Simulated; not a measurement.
# FeCo/CdF2/FeCo: predicting the conductance of a thicker barrier

**Method.** Plane waves with PAW datasets, PBE. Interfaces are relaxed in a short slab (with D3(BJ) where the barrier is layered), set between ideal electrode layers that go on as semi-infinite leads, and the zero-bias conductance G at 300 K comes from T(E) on a typed mesh. The error is the largest of the program's estimates from energy step, mesh, the leads' potential steps and neutrality; its separate bound for narrow resonances between the energies solved isn't counted and can be far larger. The lower electrode is FeCo (B2 001 sqrt2 x sqrt2), the upper FeCo (B2 001 sqrt2 x sqrt2) and the barrier CdF2 (fluorite 001), on a net of side 3.882 Å; d is the distance between the electrodes' last planes. The runs are spin-polarised, with magnetic electrodes parallel.

Runs in hand:

| planes in the barrier | d (Å) | G (S/m²) | error (%) | lead step (meV) |
| --- | --- | --- | --- | --- |
| 5 | 9.82 | 6.21e12 | 20 | 8 |
| 7 | 12.56 | 2.26e12 | 26 | 8 |

Task: A further run has 9 planes, d = 15.29 Å. Fit G ∝ exp(−βd) to the rows shown and predict its conductance.

Working: Through two points, β = ln(6.21e12 / 2.26e12) / (12.56 − 9.82) = 1.01 / 2.74 = 0.368 Å⁻¹. From the last point shown, G = 2.26e12 × exp(−0.368 × 2.73) = 8.27e11 S/m².

**The withheld run.** The run gave 1.37e12 S/m², with an error estimate of 391 % and a lead step of 8 meV. The prediction is 0.603 times that, too low by 40 %. That lies within the runs' own error estimates, carried through the fit.

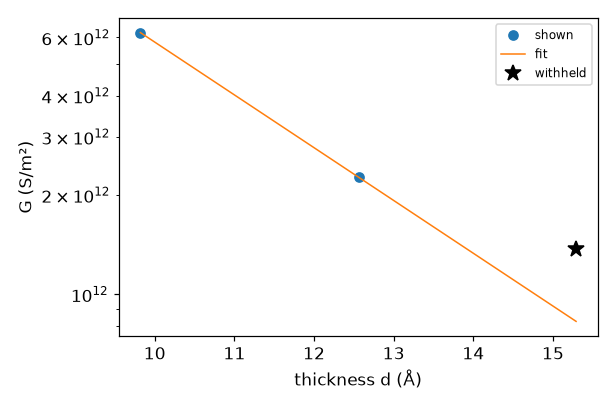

Fit and withheld run.

**Limits.** The interfaces are ideal, one cell wide, strained to a common net and relaxed from one registry with their symmetry kept. PBE's gaps are too small, so true decay constants are likely larger where the Fermi level lies deep in a gap. No spin-orbit coupling, phonons, disorder or image charges enter. The rows shown are chosen by tests on error estimates (under 100 to 120 %), lead steps (under 150 meV, though the program warns over 25), intact interfaces and, for fits, a steady trend in the rows shown; the data set holds 414 series of this kind, and not all pass.

Wall times in the study that this comes from, which may hold more runs than are used here (PBE, spin-polarised, cutoff 420 eV), all on 1 × NVIDIA GB200 with 8 threads of Arm Neoverse V2, shared host:

| run | formula | atoms | k-mesh | wall time |
| --- | --- | --- | --- | --- |
| cell relaxation | FeCo | 4 | 10×10×11 | 12 s |
| relaxation of atoms | Cd2Fe4Co4F3 | 26 | 6×6×1 | 19 s |
| SCF and transmission | Cd3Fe28Co24F4 | 59 | 8×8×1 | 1.9 min |
| SCF and transmission | Cd2Fe14Co12F3 | 62 | 8×8×1 | 1.9 min |
| SCF and transmission | Cd5Fe28Co24F8 | 65 | 8×8×1 | 1.9 min |
